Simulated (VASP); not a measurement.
# SiC(110): electron bands

SiC(110) as a slab 12 Å thick; a = 3.083 Å and b = 4.360 Å in the plane. These bands were taken from a PBEsol calculation by VASP (a plane-wave cutoff of 440 eV and 8 × 6 × 1 k-points). Dots are the computed points. Zero is the top of the valence band.

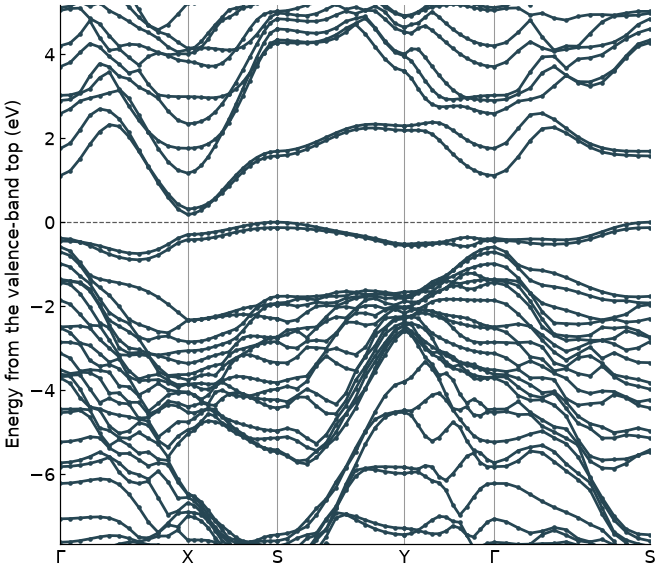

## Questions

1. Where on the path does the valence band peak?
2. Where is the bottom of the conduction band?
3. Is the gap on this path direct, and how large is it?

## Answers

1. At S.
2. At X.
3. Indirect, 0.18 eV; the smallest vertical gap is 0.48 eV.

Its gap isn't that of the bulk: the slab is thin and has surfaces.

Run time: 1.7 min on 4 MPI ranks of AMD EPYC 9R45 (Zen 5), shared host (VASP, SCF and bands, PBEsol, SiC, 18 atoms, k-mesh 8×6×1, cutoff 440 eV).
